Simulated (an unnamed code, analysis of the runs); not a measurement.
# Scatterers in a linear Os chain, part 4 of 4

Aim: how strongly do single defects scatter electrons in this chain?

unnamed code; DFT PBE, plane waves, PAW; relaxation of a chain's period (the session's first sound run).

So far, transmission at the energy nearest the Fermi level, one spin: step 5 (transmission, defect one Os replaced by Bi) 2.72; step 7 (transmission, defect one atom moved sideways, not relaxed) 5.78.

### 8. Landauer integrals

This step: Landauer integrals over the computed T(E), interpolated linearly between its energies (analysis of the runs above).

Numbers from this step:

- conductance at 300 K, interpolated from T(E): 5.772 G₀
- thermopower at 300 K: 0.9905 μV/K
- Lorenz number over L0: 0.9968

T(E) held rigid; rough near sharp steps of T(E). Table of conductance at 300 K by shift of the leads' level:

```tsv
shift of the leads' level (eV)	conductance at 300 K (G₀)
-1.6	3.98
-1.4	4.77
-1.2	5.44
-1.0	5.81
-0.8	5.95
-0.6	5.96
-0.4	5.92
-0.2	5.87
0.0	5.77
0.2	5.49
0.4	4.39
0.6	3.78
0.8	3.80
1.0	3.75
1.2	3.62
1.4	3.16
1.6	2.75
```

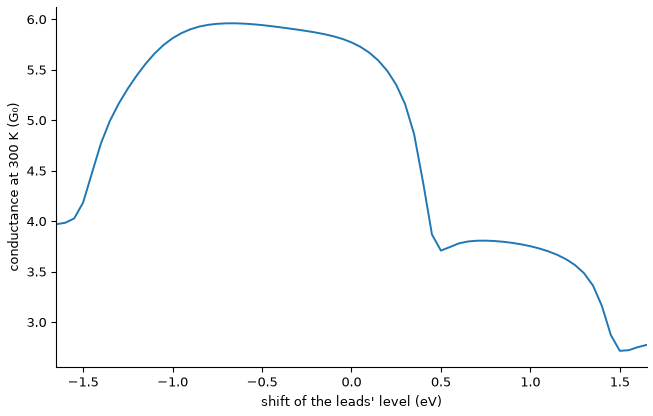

Conductance at 300 K against shift of the leads' level.

T(E) held rigid; rough near sharp steps of T(E). Table of thermopower at 300 K by shift of the leads' level:

```tsv
shift of the leads' level (eV)	thermopower at 300 K (μV/K)
-1.50	-8.07
-1.25	-3.82
-1.00	-1.48
-0.75	-0.180
-0.50	0.226
-0.25	0.348
0.00	0.990
0.25	4.55
0.50	1.80
0.75	0.0549
1.00	0.795
1.25	2.86
1.50	3.39
```

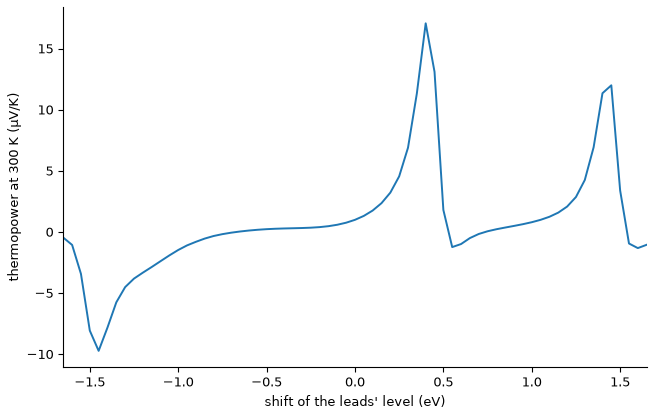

Thermopower at 300 K, plotted against shift of the leads' level.

The two levels move by half the bias each and T(E) is held rigid. Table of current from the zero-bias T(E) by bias:

```tsv
bias (V)	current from the zero-bias T(E) (μA)
0.000	0
0.100	44.7
0.200	89.3
0.300	134
0.400	178
0.500	222
0.600	265
0.700	307
0.800	348
0.900	387
1.000	425
1.100	462
1.200	500
1.300	538
1.400	575
1.500	613
1.600	651
1.700	689
1.800	726
1.900	764
2.000	801
```

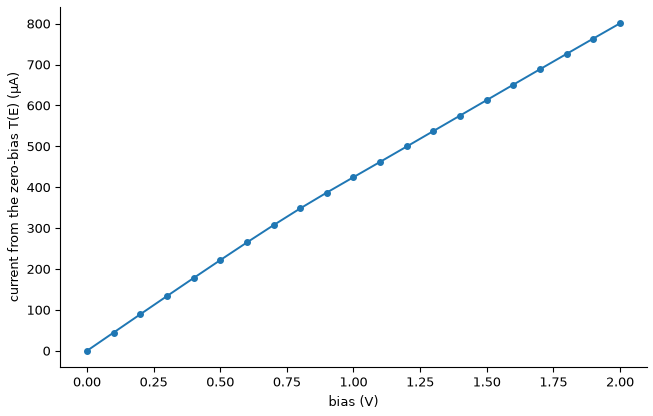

Current from the zero-bias T(E) against bias.

The thermopower is 0.990 μV/K. The Lorenz ratio is 1.00, where the Wiedemann-Franz law gives 1. Moving the level by up to 0.1 eV either way gives 0.59 to 1.7 μV/K.

### 9. A varied input

This step: DFT PBE, plane waves, PAW; transmission of a junction in a chain; changed: hamiltonian.pseudopotentials = {"kind": "paw", "source": "jth"}, scf.occupations.width = null, scf.occupations.method = "tetrahedron_uncorrected", kpoints.mp_grid.shift = [0.0, 0.0, 0.5] (unnamed code).

System of this step: linear Os chain, one Os replaced by Bi. The cell holds 12 atoms: 11 Os and 1 Bi. Cell: a = 7.500 Å, b = 7.500 Å, c = 26.990 Å, α = 90.0°, β = 90.0°, γ = 90.0°. Regions: held atoms, 7 atoms (7 Os); free atoms, 5 atoms (4 Os and 1 Bi). Vacuum lies along a and b. The structure's axis is c.

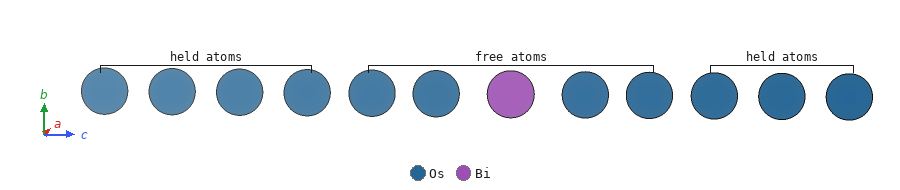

The cell of this step (osmium blue, bismuth purple).

The atoms of the transmission run (one Os replaced by Bi) are kept and the input is varied, to see whether the result depends on it. The ELF is not written this time.

File input.yaml:

```yaml
crystal:
  lattice:
    - [7.5, 0.0, 0.0]
    - [0.0, 7.5, 0.0]
    - [0.0, 0.0, 26.9901297762]
  atoms:
    - { symbol: Os, position: [0.5, 0.5, 0.0] }
    - { symbol: Os, position: [0.5, 0.5, 0.08311103] }
    - { symbol: Os, position: [0.5, 0.5, 0.16622206] }
    - { symbol: Os, position: [0.5, 0.5, 0.24933309] }
    - { symbol: Os, position: [0.5, 0.5, 0.3292672747] }
    - { symbol: Os, position: [0.5, 0.5, 0.4081804294] }
    - { symbol: Bi, position: [0.5, 0.5, 0.5] }
    - { symbol: Os, position: [0.5, 0.5, 0.5918195706] }
    - { symbol: Os, position: [0.5, 0.5, 0.6707327253] }
    - { symbol: Os, position: [0.5, 0.5, 0.75066691] }
    - { symbol: Os, position: [0.5, 0.5, 0.83377794] }
    - { symbol: Os, position: [0.5, 0.5, 0.91688897] }
kpoints:
  mp_grid: { grid: [1, 1, 5], shift: [0.0, 0.0, 0.5] }
scf:
  occupations: { method: tetrahedron_uncorrected }
hamiltonian:
  xc: pbe
  pseudopotentials: { kind: paw, source: jth }
output:
  transmission:
    e_range: [-2, 2]
    de: 0.035
    kmesh: [1, 1]
    reduced_basis: true
    leads: [[11, 0]]
  dos: { projected: true, e_range: [-4, 3] }
  write_potential: true
  write_density: true
  volumetric_format: npy
```

Command:

```console
$ dft run input.yaml --threads 4 --pin off --max-ram 8192MiB --backend cpu --events-out ev --progress --plain --runs-dir out
```

Numbers of over 12 decimals in the logs are rounded to 6 here.

The program printed:

```text
Warning: <dir> the checks of this Os dataset prove no rule for summing its radial tables, as where they were carried onto another mesh than they were made on, and Gregory's rule is taken, under which a leading mesh point left out moves its sums only by what lay on the interval it spanned. That does not make them correct, and they differ from Quantum ESPRESSO's on this file; a re-export a fraction of a mesh step off can move them. hamiltonian.pseudopotentials.radial_quadrature: simpson_from_first_knot sums it by `pw.x`'s rule; on a PAW file no value gives `pw.x`'s numbers. What more to know: hamiltonian.pseudopotentials.radial_quadrature, in the input reference
Warning: <dir> the checks of this Bi dataset prove no rule for summing its radial tables, as where they were carried onto another mesh than they were made on, and Gregory's rule is taken, under which a leading mesh point left out moves its sums only by what lay on the interval it spanned. That does not make them correct, and they differ from Quantum ESPRESSO's on this file; a re-export a fraction of a mesh step off can move them. hamiltonian.pseudopotentials.radial_quadrature: simpson_from_first_knot sums it by `pw.x`'s rule; on a PAW file no value gives `pw.x`'s numbers. What more to know: hamiltonian.pseudopotentials.radial_quadrature, in the input reference
Os: projections on atomic orbitals take those of the free atom [Xe 4f14] 5d6 6s2, of charge +0.00 (hamiltonian.pseudopotentials.projection_atoms); the dataset's partial waves leave at most 1.3e-5 of an orbital's norm unspanned inside its sphere
Engine: dft, x86_64-unknown-linux-gnu
Pseudopotentials: kind: paw
Pseudopotential: Os, paw, valence charge 8, recommended cutoff 600 eV (normal), Os.paw
Pseudopotential: Bi, paw, valence charge 15, recommended cutoff 1800 eV (normal), Bi.paw
Functional definition: PBE
  parameter kappa = 0.804
  parameter beta = 0.066725
  exchange = pbe_x(kappa = kappa, mu = beta*pi^2/3)
  correlation = pbe_c(beta = beta)
Error: memory limit exceeded: the `transmission` phase of `transmission` needs 18.30 GiB against the run's memory maximum of 8.00 GiB; largest carriers: transmission 16.26 GiB, source scf tables 0.89 GiB, source scf state 0.79 GiB, unmodelled-tail allowance 0.36 GiB; the layers of output.transmission grow with the square of the cell's cross-section: a lower cutoff or a narrower output.transmission.e_range takes less, and so, most of all in a narrow cell, does a wider de; where no e_range is typed, a fill by count is planned with a gap of 40 thermal energies
with nothing else changed it takes a maximum of at least 18.30 GiB, with nothing to spare, and 20.13 GiB leaves up to a tenth: --max-ram 20.13GiB where that set the maximum, else more of the term that did, and with no share typed, where 20.13 GiB is over 0.88 of the host's memory or its container's limit, a share of 0.88 or more that holds the maximum too (--max-ram-frac F), where one does; The budget is ten eleventh [...]
`transmission` follows the SCF: where the deck gives it k-points, a mesh or a band count of its own, those are what to reduce (not on a resume, whose deck is fixed)
```

The job ended after 1.5 s (4 threads of Intel Xeon Platinum 8488C (Sapphire Rapids), shared host; peak memory 0.82 GiB).

The input was rejected at the start.

The program's message: “Error: memory limit exceeded: the `transmission` phase of `transmission` needs 18.30 GiB against the run's memory maximum of 8.00 GiB; largest carriers: transmission 16.26 GiB, source scf tables 0.89 …”

### 10. Summary of results

```
conductance of the perfect wire                   : 6.00 G₀
conductance, one Os replaced by Bi                : 2.72 G₀
thermopower, one Os replaced by Bi                : 1.41 μV/K
conductance, one atom moved sideways, not relaxed : 5.77 G₀
thermopower, one atom moved sideways, not relaxed : 0.990 μV/K
```

**Reading.** The lowest conductance comes with one Os replaced by Bi (2.72 G₀) and the highest with one atom moved sideways, not relaxed (5.77 G₀). With one Os replaced by Bi, 45 % of the conductance of that run's own lead (6.00 G₀) is left. With one atom moved sideways, not relaxed, 96 % of the conductance of that run's own lead (6.00 G₀) is left, so it scatters little at the Fermi level. Transport is coherent and elastic here: the atoms are frozen, so scattering by vibrations plays no part. The free region is short: held atoms still bear up to 1.5 eV/Å after a relaxation. Spin-orbit coupling is left out, which matters for the bands of heavy atoms. A junction with open d shells ran without spin, and none was tried there; atoms at the junction may want a moment. A cell with an odd number of electrons ran without spin; a level of the scatterer near the Fermi level could split if spin were allowed. The lead's cell of one atom keeps the chain straight and evenly spaced; a zigzag or dimerised form may lie lower.

[Logs are printed without paths, hosts, clocks, repeated set-up lines and the standing remarks that a program may print on its own settings, such as how far it seeks lower states.]

[Hosts, paths, dates, database ids (printed as entryN), source tags and the programs' standing remarks are cut or masked in the printed files.]
